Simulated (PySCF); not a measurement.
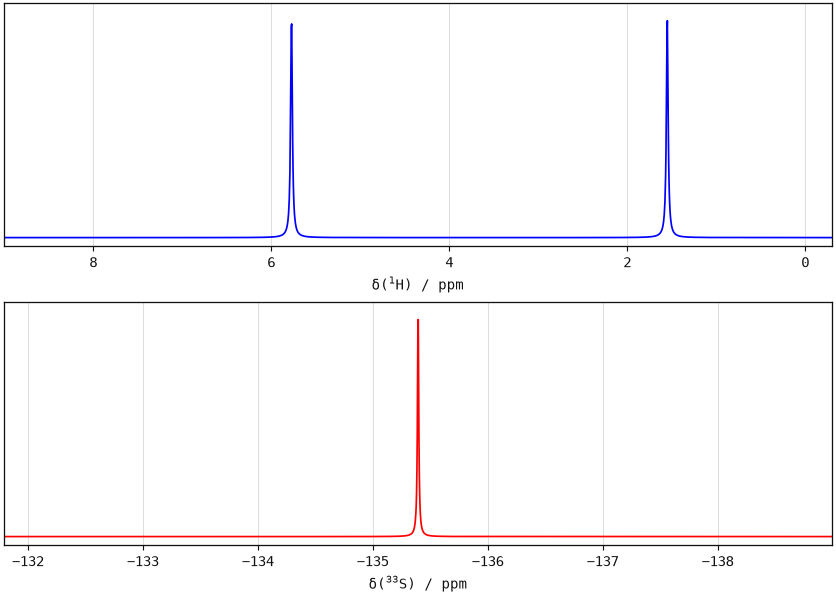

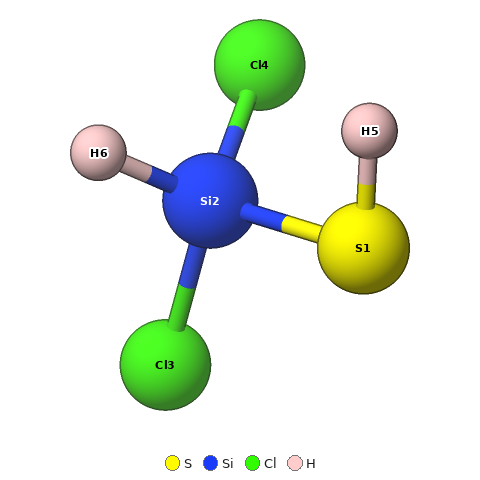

Spectrum and numbered structure of SiH₂SCl₂ (Cl2HSi(SH)), SMILES S[SiH](Cl)Cl. GIAO shifts, WP04/pcSseg-1 (IEF-PCM chloroform) in PySCF 2.14.0, at a PBE0-D3(BJ)/def2-SVP geometry (no frequency check), against TMS for ¹H and CS₂ for ³³S computed at the same level. fully decoupled, line heights follow the number of nuclei, widths are arbitrary (no quadrupolar broadening); values of one conformer, averaged over nuclei that symmetry or rotation about single bonds exchange, these motions taken as fast. Protons on N, O or S are those of the isolated molecule, without hydrogen bonds to neighbours or exchange.

Question: Which atoms give which ¹H line?

Answer:
| δ (ppm) | nuclei | atoms |
| --- | --- | --- |
| 5.77 | 1 | H6 |
| 1.55 | 1 | H5 |

Question: Where does the ³³S line lie?

Answer: At −135.4 ppm (S1).

Time and hardware: the WP04/pcSseg-1 NMR shielding run behind this (6 atoms in its input) took 4.9 s of wall time on one thread of Arm Neoverse V1, with a peak memory of 0.49 GiB. The host was shared with other jobs, which can slow a run.
